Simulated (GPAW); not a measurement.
**Fe2 Cr1 Fe2 110: which magnetic order is lowest**

Wanted: the moments of Fe2 Cr1 Fe2 110 and the energy of each order that was tried.

Main program and level: GPAW 26.7.0; PBE; plane waves with GPAW's PAW setups, scalar-relativistic.

## (1) The starting structure

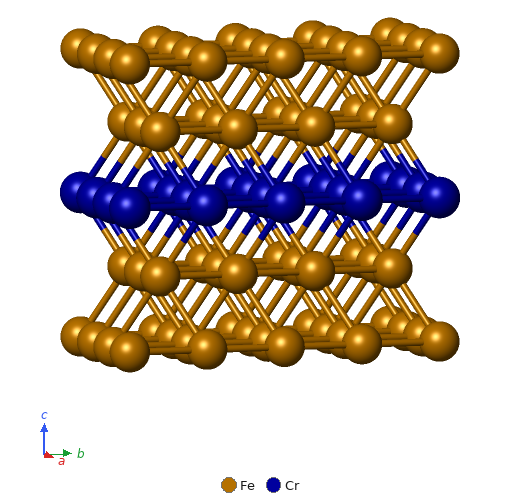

Start, viewed from the side, with the c axis up; iron orange, chromium blue. 3×4×1 cells are drawn. Some periodic images of atoms are drawn too.

The cell holds 5 atoms: 4 Fe and 1 Cr. Its edges and angles: a = 2.498 Å, b = 2.498 Å, c = 20.059 Å, α = 90.0°, β = 90.0°, γ = 109.5°. ideal sites on the substrate's mesh, layer spacings from atomic volumes, unrelaxed, 12 A of vacuum. Vacuum lies along c.

## (2) Order 1, typed as ferro ++++

The parallel start comes first: it fits the smallest cell, keeps the most symmetry and shows whether parallel moments form.

order1.py reads:

```python
import json
import numpy as np
from ase import Atoms
from ase.parallel import paropen, parprint
from gpaw import GPAW

atoms = Atoms(['Fe', 'Fe', 'Cr', 'Fe', 'Fe'],
    cell=[[1.442, -2.039296, 0.0],
         [1.442, 2.039296, 0.0],
         [0.0, 0.0, 20.059402]],
    scaled_positions=[[0.0, 0.0, 0.299112],
         [0.5, 0.5, 0.399132],
         [0.0, 0.0, 0.5],
         [0.5, 0.5, 0.600868],
         [0.0, 0.0, 0.700888]],
    pbc=True,
    magmoms=[2.6, 2.6, 0.0, 2.6, 2.6])
atoms.calc = GPAW(mode={'name': 'pw', 'ecut': 450},
    xc='PBE',
    kpts={'size': (20, 20, 1), 'gamma': True},
    occupations={'name': 'fermi-dirac', 'width': 0.05},
    convergence={'density': 1e-05, 'energy': 1e-05},
    maxiter=200,
    mixer={'name': 'pulay', 'beta': 0.03, 'nmaxold': 8, 'weight': 100},
    symmetry={'tolerance': 1e-4},
    txt='order1.txt')
e = atoms.get_potential_energy(force_consistent=True)
res = {'free_energy': e, 'energy_sigma0': atoms.get_potential_energy(), 'fermi_energy': atoms.calc.get_fermi_level()}
res['moments'] = atoms.get_magnetic_moments().tolist()
res['total'] = atoms.get_magnetic_moment()
parprint('site moments (muB):', np.round(res['moments'], 3))
parprint(f"total moment: {res['total']:.3f} muB")
parprint(f'free energy: {e:.6f} eV')
atoms.calc.write('order1.gpw')
with paropen('results.json', 'w') as f:
    json.dump(res, f)
```

Launch:

```
$ OMP_NUM_THREADS=1 mpirun -n 4 gpaw python order1.py > order1.log
```

Numbers of over 12 decimals in the logs are rounded to 6 here.

Output:

```text
site moments (muB): [ 2.633  2.227 -0.398  2.227  2.633]
total moment: 9.307 muB
free energy: -43.438140 eV

--- order1.txt ---
Input parameters:
  mode=PW(ecut=450),
  convergence={'density': 1e-05, 'energy': 1e-05},
  kpts=MonkhorstPack(size=(20, 20, 1), gamma=True),
  maxiter=200,
  mixer=Pulay(name='pulay', nmaxold=8, beta=0.03, weight=100, sigma=0.015, g_ss=None),
  occupations=Occupations(name='fermi-dirac', width=0.05),
  symmetry=Symmetry(tolerance=0.0001),
  xc=XC(name='PBE')

Diagonalizing LCAO Hamiltonian
Converting LCAO to pw mode

       Fe

          Fe

       Cr

          Fe

       Fe

Atoms  # Å, Bohr magnetons
|   | symbol |        x |        y |         z |    initial magnetic moments |
|---|--------|----------|----------|-----------|-----------------------------|
| 0 |     Fe | 0.000000 | 0.000000 |  6.000008 | ( 0.0000,  0.0000,  2.6000) |
| 1 |     Fe | 1.442000 | 0.000000 |  8.006349 | ( 0.0000,  0.0000,  2.6000) |
| 2 |     Cr | 0.000000 | 0.000000 | 10.029701 | ( 0.0000,  0.0000,  0.0000) |
| 3 |     Fe | 1.442000 | 0.000000 | 12.053053 | ( 0.0000,  0.0000,  2.6000) |
| 4 |     Fe | 0.000000 | 0.000000 | 14.059394 | ( 0.0000,  0.0000,  2.6000) |

Unit cell  # Å
| periodic |        x |         y |         z |   lengths |     angles |
|----------|----------|-----------|-----------|-----------|------------|
|      yes | 1.442000 | -2.039296 |  0.000000 |  2.497617 |  90.000000 |
|      yes | 1.442000 |  2.039296 |  0.000000 |  2.497617 |  90.000000 |
|      yes | 0.000000 |  0.000000 | 20.059402 | 20.059402 | 109.471222 |

Number of symmetries: 8

BZ-sampling:
  Number of BZ points: 400
  Number of IBZ points: 111

  Monkhorst-Pack size: [20, 20, 1]
  Monkhorst-Pack shift: [0.025, 0.025, 0.0]

K-points  # in reciprocal-cell coordinates
|     |                                coordinates |     weight |
|-----|--------------------------------------------|------------|
|   0 | ( -0.00000000,  -0.00000000,   0.00000000) | 0.00250000 |
|   1 | (  0.05000000,  -0.05000000,   0.00000000) | 0.00500000 |
|   2 | (  0.05000000,  -0.00000000,   0.00000000) | 0.01000000 |
|   3 | (  0.05000000,   0.05000000,   0.00000000) | 0.00500000 |
|   4 | (  0.10000000,  -0.10000000,   0.00000000) | 0.00500000 |
|   5 | (  0.10000000,  -0.05000000,   0.00000000) | 0.01000000 |
|   6 | (  0.10000000,  -0.00000000,   0.00000000) | 0.01000000 |
|   7 | (  0.10000000,   0.05000000,   0.00000000) | 0.01000000 |
|   8 | (  0.10000000,   0.10000000,   0.00000000) | 0.00500000 |
|   9 | (  0.15000000,  -0.15000000,   0.00000000) | 0.00500000 |
| ... |                                            |            |
| 110 | (  0.50000000,   0.50000000,   0.00000000) | 0.00250000 |

Plane wave coefficients: 2592
Cutoff: 450.000000 eV

Spin-components: 2 (collinear spins)
Bands:           34
Projectors:      30
Spin-degeneracy: 1
Datatype:        complex128

Parallelization:
  kpt:    4
  domain: 1
  band:   1

Density:
  Valence electrons: 38.0
  Components: 2
  Grid points: [ 14  14 100]
  Charge: 0.0  # |e|

Potential:
  Grid points: [ 14  14 100]

species:
  Fe:
    name:    Iron
    Z:       26.0
    valence: 8
    core:    18
    charge:  0.0  # [|e|]
    compensation charges:
      type: gauss
      rc: 0.33  # [Å]
      lmax: 2
    cutoffs:
      filter: 2.06  # [Å]
      core: 2.67  # [Å]
    projectors
    | kind |    occ | energy [eV] | rcut [Å] |
    |------|--------|-------------|----------|
    |   4s |  2.000 |      -5.291 |    1.164 |
    |   4p |  0.000 |      -1.326 |    1.058 |
    |   3d |  6.000 |      -7.505 |    1.058 |
    |    s |        |      21.920 |    1.164 |
    |    p |        |      25.885 |    1.058 |
    |    d |        |      19.706 |    1.058 |

    Using partial waves for Fe as LCAO basis

  Cr:
    name:    Chromium
    Z:       24.0
    valence: 6
    core:    18
    charge:  0.0  # [|e|]
    compensation charges:
      type: gauss
      rc: 0.35  # [Å]
      lmax: 2
    cutoffs:
      filter: 2.14  # [Å]
      core: 3.04  # [Å]
    projectors
    | kind |    occ | energy [eV] | rcut [Å] |
    |------|--------|-------------|----------|
    |   4s |  1.000 |      -4.007 |    1.164 |
    |   4p |  0.000 |      -0.989 |    1.217 |
    |   3d |  5.000 |      -2.913 |    1.111 |
    |    s |        |      23.205 |    1.164 |
    |    p |        |      26.223 |    1.217 |
    |    d |        |      24.299 |    1.111 |

    Using partial waves for Cr as LCAO basis

Reference energy: -167060.195849  # eV

eigensolver:
  PPCG
  Converge bands: occupied
  niter=2

density mixing:
  Pulay-Mixer
  Linear mixing parameters: 0.03
  Old densities: 8
  Fourier metric: weight=100, sigma=0.015

occupation numbers:
  Fermi-Dirac:
    width: 0.0500  # eV

poisson solver:
  ecut: 3600.000000  # eV

xc functional:
  name: PBE with 2 nearest neighbor stencil

convergence criteria:
- Maximum integral of absolute [dens]ity change: 1e-05 electrons / valence electron
- Maximum [total energy] change in last 3 cyles: 1e-05 eV / valence electron
- Maximum integral of absolute [eigenst]ate change: 4e-08 eV^2 / valence electron
maximum number of iterations: 200

SCF iterations
|iter     |      energy | eigst |  dens |  magmom |
|---------|-------------|-------|-------|---------|
|iter:   1|       0s |  -49.979676 | +0.39 |       | +10.4214|
|iter:   2|       8s |  -46.140417 | -1.00 | -0.57 | +10.3539|
|iter:   3|      15s |  -45.042432 | -1.61 | -0.71 | +10.3392|
|iter:   4|      22s |  -44.353222 | -1.98 | -0.82 | +10.2998|
|iter:   5|      29s |  -43.310549 | -1.11 | -0.88 | +10.1327|
|iter:   6|      36s |  -43.208460 | -1.91 | -1.13 | +10.0801|
|iter:   7|      43s |  -43.219037 | -2.87 | -1.20 | +10.0999|
|iter:   8|      50s |  -43.217465 | -2.07 | -1.17 |  +9.9372|
|iter:   9|      57s |  -43.220029 | -3.19 | -1.29 |  +9.9220|
|iter:  10|      64s |  -43.341854 | -2.34 | -1.32 |  +9.8359|
[... 33 iterations left out ...]
|iter:  44|     280s |  -43.417371c| -8.15c| -4.38 |  +9.3077|
|iter:  45|     283s |  -43.417372c| -8.17c| -4.39 |  +9.3076|
|iter:  46|     287s |  -43.417371c| -8.43c| -4.42 |  +9.3075|
|iter:  47|     290s |  -43.417371c| -8.37c| -4.47 |  +9.3075|
|iter:  48|     294s |  -43.417371c| -8.74c| -4.50 |  +9.3075|
|iter:  49|     297s |  -43.417371c| -7.69c| -4.54 |  +9.3074|
|iter:  50|     301s |  -43.417371c| -8.24c| -4.72 |  +9.3073|
|iter:  51|     304s |  -43.417371c| -8.77c| -4.89 |  +9.3073|
|iter:  52|     307s |  -43.417371c| -9.17c| -4.98 |  +9.3072|
|iter:  53|     311s |  -43.417371c| -9.00c| -5.03c|  +9.3072|

Converged in 53 steps
Energy contributions relative to reference atoms: (reference = -167060.195849)

Energy contributions:
  Kinetic:           7.629070
  Coulomb:         -10.047514
  Zero:              0.785536
  External:          0.000000
  Xc:              -41.763694
  Entropy:          -0.041538
  Spinorbit:         0.000000
  ----------------------------
  Free energy:     -43.438140
  Extrapolated:    -43.417371

dipole moment: (-21.181722, -0.000000, -0.000286)  # |e|*Ang

Total magnetic moment: (0.000000, 0.000000, 9.307169)

Local magnetic moments
|        x |        y |         z |
|----------|----------|-----------|
| 0.000000 | 0.000000 |  2.632552 |  # Fe   0
| 0.000000 | 0.000000 |  2.226700 |  # Fe   1
| 0.000000 | 0.000000 | -0.397837 |  # Cr   2
| 0.000000 | 0.000000 |  2.226700 |  # Fe   3
| 0.000000 | 0.000000 |  2.632552 |  # Fe   4

Fermi level: 2.799
Eigenvalues  # (at kpt = [-0.000, -0.000, 0.000])
| band index |      eig [eV] | occ [0-1] |      eig [eV] | occ [0-1] |
|------------|---------------|-----------|---------------|-----------|
|          0 |        -5.154 |     1.000 |        -5.067 |     1.000 |
|        ... |               |           |               |           |
|         13 |         0.858 |     1.000 |         2.410 |     1.000 |
|         14 |         1.057 |     1.000 |         2.533 |     0.995 |
|         15 |         1.354 |     1.000 |         2.851 |     0.259 |
|         16 |         1.443 |     1.000 |         3.017 |     0.012 |
|         17 |         1.486 |     1.000 |         3.354 |     0.000 |
|         18 |         1.504 |     1.000 |         3.582 |     0.000 |
|         19 |         1.514 |     1.000 |         3.734 |     0.000 |
|         20 |         1.581 |     1.000 |         3.778 |     0.000 |
|         21 |         1.597 |     1.000 |         4.004 |     0.000 |
|         22 |         1.601 |     1.000 |         4.128 |     0.000 |
|         23 |         1.730 |     1.000 |         4.256 |     0.000 |
|         24 |         1.947 |     1.000 |         4.295 |     0.000 |
|         25 |         2.189 |     1.000 |         4.362 |     0.000 |
|         26 |         2.563 |     0.991 |         4.379 |     0.000 |
|         27 |         3.215 |     0.000 |         4.654 |     0.000 |
|         28 |         3.804 |     0.000 |         4.656 |     0.000 |
|        ... |               |           |               |           |
|         33 |         9.368 |     0.000 |         9.673 |     0.000 |

No gap
No difference between direct/indirect transitions
```

Wall time 5.4 min (4 MPI ranks of Arm Neoverse V2, shared host); peak memory 1.1 GiB; 22 min of CPU time.

Spin moment in the augmentation sphere by atom:

| atom | spin moment in the augmentation sphere (μB) |
| --- | --- |
| Fe1 | 2.63 |
| Fe2 | 2.23 |
| Cr3 | -0.40 |
| Fe4 | 2.23 |
| Fe5 | 2.63 |

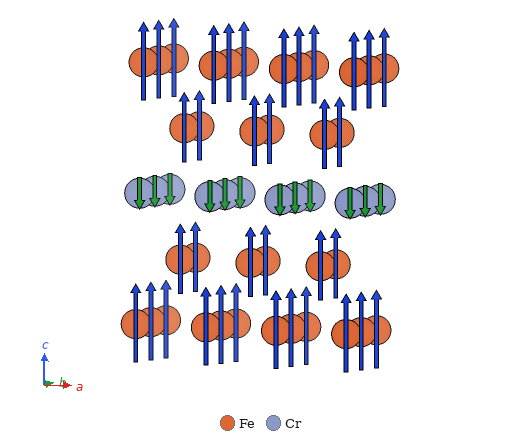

Spin moment in the augmentation sphere as arrows, the longest 2.63 μB. Up and down stand for the sign. Arrows give size and sign along the axis of quantisation, drawn up and down the page. Each arrow also spans its atom, so small moments look longer than they are. The two directions have two colours. 3×2×1 cells are drawn. Some periodic images of atoms are drawn too.

This step gave:

```yaml
magnetization: 9.307 μB
final_state: ferrimagnetic
```

After 53 cycles the largest moment stands at 2.63 μB.

## (3) Start 2: antiferro ++--

Reversing part of the moments tests the sign of the couplings between them.

order2.py is the script of step 2 with these lines changed:

```diff
@@ -16,3 +16,3 @@
     pbc=True,
-    magmoms=[2.6, 2.6, 0.0, 2.6, 2.6])
+    magmoms=[2.6, 2.6, 0.0, -2.6, -2.6])
 atoms.calc = GPAW(mode={'name': 'pw', 'ecut': 450},
@@ -25,3 +25,3 @@
     symmetry={'tolerance': 1e-4},
-    txt='order1.txt')
+    txt='order2.txt')
 e = atoms.get_potential_energy(force_consistent=True)
@@ -33,3 +33,3 @@
 parprint(f'free energy: {e:.6f} eV')
-atoms.calc.write('order1.gpw')
+atoms.calc.write('order2.gpw')
 with paropen('results.json', 'w') as f:
```

Launch:

```
$ OMP_NUM_THREADS=1 mpirun -n 4 gpaw python order2.py > order2.log
```

Output:

```text
site moments (muB): [ 2.618  2.184 -0.    -2.184 -2.618]
total moment: -0.000 muB
free energy: -43.392710 eV

--- order2.txt ---
Input parameters:
  mode=PW(ecut=450),
  convergence={'density': 1e-05, 'energy': 1e-05},
  kpts=MonkhorstPack(size=(20, 20, 1), gamma=True),
  maxiter=200,
  mixer=Pulay(name='pulay', nmaxold=8, beta=0.03, weight=100, sigma=0.015, g_ss=None),
  occupations=Occupations(name='fermi-dirac', width=0.05),
  symmetry=Symmetry(tolerance=0.0001),
  xc=XC(name='PBE')

Diagonalizing LCAO Hamiltonian
Converting LCAO to pw mode

       Fe

          Fe

       Cr

          Fe

       Fe

Atoms  # Å, Bohr magnetons
|   | symbol |        x |        y |         z |    initial magnetic moments |
|---|--------|----------|----------|-----------|-----------------------------|
| 0 |     Fe | 0.000000 | 0.000000 |  6.000008 | ( 0.0000,  0.0000,  2.6000) |
| 1 |     Fe | 1.442000 | 0.000000 |  8.006349 | ( 0.0000,  0.0000,  2.6000) |
| 2 |     Cr | 0.000000 | 0.000000 | 10.029701 | ( 0.0000,  0.0000,  0.0000) |
| 3 |     Fe | 1.442000 | 0.000000 | 12.053053 | ( 0.0000,  0.0000, -2.6000) |
| 4 |     Fe | 0.000000 | 0.000000 | 14.059394 | ( 0.0000,  0.0000, -2.6000) |

Unit cell  # Å
| periodic |        x |         y |         z |   lengths |     angles |
|----------|----------|-----------|-----------|-----------|------------|
|      yes | 1.442000 | -2.039296 |  0.000000 |  2.497617 |  90.000000 |
|      yes | 1.442000 |  2.039296 |  0.000000 |  2.497617 |  90.000000 |
|      yes | 0.000000 |  0.000000 | 20.059402 | 20.059402 | 109.471222 |

Number of symmetries: 4

BZ-sampling:
  Number of BZ points: 400
  Number of IBZ points: 111

  Monkhorst-Pack size: [20, 20, 1]
  Monkhorst-Pack shift: [0.025, 0.025, 0.0]

Plane wave coefficients: 2592
Cutoff: 450.000000 eV

Spin-components: 2 (collinear spins)
Bands:           27
Projectors:      30
Spin-degeneracy: 1
Datatype:        complex128

Parallelization:
  kpt:    4
  domain: 1
  band:   1

Density:
  Valence electrons: 38.0
  Components: 2
  Grid points: [ 14  14 100]
  Charge: 0.0  # |e|

Potential:
  Grid points: [ 14  14 100]

[... setups left out ...]
Reference energy: -167060.195849  # eV

eigensolver:
  PPCG
  Converge bands: occupied
  niter=2

density mixing:
  Pulay-Mixer
  Linear mixing parameters: 0.03
  Old densities: 8
  Fourier metric: weight=100, sigma=0.015

occupation numbers:
  Fermi-Dirac:
    width: 0.0500  # eV

poisson solver:
  ecut: 3600.000000  # eV

xc functional:
  name: PBE with 2 nearest neighbor stencil

convergence criteria:
- Maximum integral of absolute [dens]ity change: 1e-05 electrons / valence electron
- Maximum [total energy] change in last 3 cyles: 1e-05 eV / valence electron
- Maximum integral of absolute [eigenst]ate change: 4e-08 eV^2 / valence electron
maximum number of iterations: 200

SCF iterations
|iter     |      energy | eigst |  dens |  magmom |
|---------|-------------|-------|-------|---------|
|iter:   1|       0s |  -50.005638 | +0.45 |       |  +0.0000|
|iter:   2|       6s |  -46.093473 | -0.46 | -0.58 |  -0.0000|
|iter:   3|      12s |  -44.980744 | -0.97 | -0.71 |  -0.0000|
|iter:   4|      18s |  -44.283537 | -1.31 | -0.82 |  -0.0000|
|iter:   5|      24s |  -43.261229 | -0.76 | -0.89 |  -0.0000|
|iter:   6|      29s |  -43.168602 | -1.49 | -1.14 |  -0.0000|
|iter:   7|      35s |  -43.175018 | -2.35 | -1.22 |  +0.0000|
|iter:   8|      41s |  -43.175620 | -1.77 | -1.23 |  -0.0000|
|iter:   9|      46s |  -43.214620 | -2.50 | -1.34 |  +0.0000|
|iter:  10|      52s |  -43.318665 | -1.98 | -1.36 |  -0.0001|
[... 35 iterations left out ...]
|iter:  46|     225s |  -43.367639c| -7.82c| -4.32 |  -0.0000|
|iter:  47|     228s |  -43.367639c| -8.09c| -4.33 |  -0.0000|
|iter:  48|     232s |  -43.367639c| -7.53c| -4.35 |  -0.0000|
|iter:  49|     235s |  -43.367639c| -7.81c| -4.57 |  -0.0000|
|iter:  50|     237s |  -43.367639c| -8.03c| -4.72 |  -0.0000|
|iter:  51|     240s |  -43.367639c| -8.21c| -4.78 |  -0.0000|
|iter:  52|     242s |  -43.367639c| -8.08c| -4.84 |  -0.0000|
|iter:  53|     245s |  -43.367639c| -8.33c| -4.92 |  -0.0000|
|iter:  54|     247s |  -43.367640c| -8.46c| -4.98 |  -0.0000|
|iter:  55|     250s |  -43.367640c| -8.76c| -5.00c|  -0.0000|

Converged in 55 steps
Energy contributions relative to reference atoms: (reference = -167060.195849)

Energy contributions:
  Kinetic:           6.555858
  Coulomb:          -9.154281
  Zero:              0.786993
  External:          0.000000
  Xc:              -41.531139
  Entropy:          -0.050141
  Spinorbit:         0.000000
  ----------------------------
  Free energy:     -43.392710
  Extrapolated:    -43.367640

dipole moment: (-21.185723, 0.000000, -0.000285)  # |e|*Ang

Total magnetic moment: (0.000000, 0.000000, -0.000001)

Local magnetic moments
|        x |        y |         z |
|----------|----------|-----------|
| 0.000000 | 0.000000 |  2.618170 |  # Fe   0
| 0.000000 | 0.000000 |  2.183551 |  # Fe   1
| 0.000000 | 0.000000 | -0.000002 |  # Cr   2
| 0.000000 | 0.000000 | -2.183550 |  # Fe   3
| 0.000000 | 0.000000 | -2.618170 |  # Fe   4

Fermi level: 2.790
Eigenvalues  # (at kpt = [-0.000, -0.000, 0.000])
| band index |      eig [eV] | occ [0-1] |      eig [eV] | occ [0-1] |
|------------|---------------|-----------|---------------|-----------|
|          0 |        -5.137 |     1.000 |        -5.137 |     1.000 |
|        ... |               |           |               |           |
|         14 |         1.586 |     1.000 |         1.586 |     1.000 |
|         15 |         1.636 |     1.000 |         1.636 |     1.000 |
|         16 |         1.970 |     1.000 |         1.970 |     1.000 |
|         17 |         2.077 |     1.000 |         2.077 |     1.000 |
|         18 |         2.243 |     1.000 |         2.243 |     1.000 |
|         19 |         2.412 |     0.999 |         2.412 |     0.999 |
|         20 |         2.715 |     0.818 |         2.715 |     0.818 |
|         21 |         2.717 |     0.812 |         2.717 |     0.812 |
|         22 |         3.280 |     0.000 |         3.280 |     0.000 |
|         23 |         3.651 |     0.000 |         3.651 |     0.000 |
|         24 |         3.912 |     0.000 |         3.912 |     0.000 |
|         25 |         3.913 |     0.000 |         3.913 |     0.000 |
|         26 |         4.051 |     0.000 |         4.051 |     0.000 |

No gap
No difference between direct/indirect transitions
```

It took 4.3 min on 4 MPI ranks; peak memory 1.1 GiB; 17 min of CPU time.

Spin moment in the augmentation sphere by atom:

| atom | spin moment in the augmentation sphere (μB) |
| --- | --- |
| Fe1 | 2.62 |
| Fe2 | 2.18 |
| Cr3 | 0.00 |
| Fe4 | -2.18 |
| Fe5 | -2.62 |

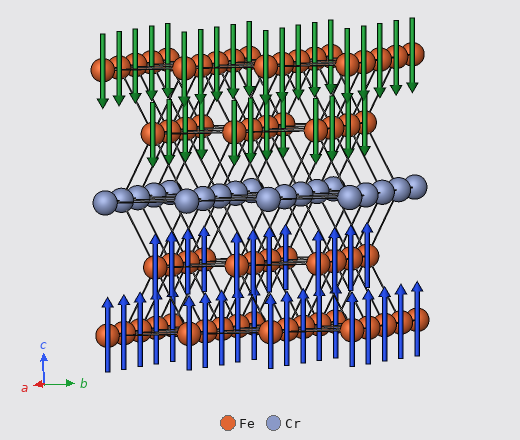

Spin moment in the augmentation sphere as arrows, the longest 2.62 μB. Up and down stand for the sign. Arrows give size and sign along the axis of quantisation, drawn up and down the page. The two directions have two colours. 4×3×1 cells are drawn. Some periodic images of atoms are drawn too.

Numbers from this step:

```
magnetization : 0 μB
final state   : antiferromagnetic
```

It lies 11.4 meV a seeded atom over the first start, and its largest moment is 2.62 μB against 2.63 μB.

## (4) Energies of the orders

These are free energies at a smearing of 0.05 eV, so its entropy term is in the differences. They are divided by the number of seeded atoms, so that cells of unlike size compare.

Orders:

| start | final state | typed order kept | energy over the lowest (meV a seeded atom) | largest site moment (μB) | net moment (μB a primitive cell) | mesh matched | CPU time (s) |
| --- | --- | --- | --- | --- | --- | --- | --- |
| ferro ++++ | ferrimagnetic | yes | 0 | 2.633 | 9.307 | yes | 1296 |
| antiferro ++-- | antiferromagnetic | yes | 11.36 | 2.618 | 0 | yes | 1043 |

## (5) What came out

| Property | Result |
| --- | --- |
| lowest state found | ferrimagnetic (typed ferro ++++) |
| largest site moment | 2.63 μB |
| next state | antiferromagnetic, 11.4 meV a seeded atom higher |

What this shows: The lowest state found is ferrimagnetic, reached from the start ferro ++++, with moments up to 2.63 μB. The next state costs 11 meV a seeded atom. This is the lowest of 2 finished starts, no proof of the ground state.

[Logs and program files are shortened in this print: banners, set-up blocks, solver, clock and traceback lines can be left out without a mark of their own.]

[Logs are printed without paths, hosts, clocks, repeated set-up lines and the standing remarks that a program may print on its own settings, such as how far it seeks lower states.]

[Hosts, paths, dates, database ids (printed as entryN), source tags and the programs' standing remarks are cut or masked in the printed files.]

[Where a cell is said to come from a database of computed structures, the database is the Materials Project.]
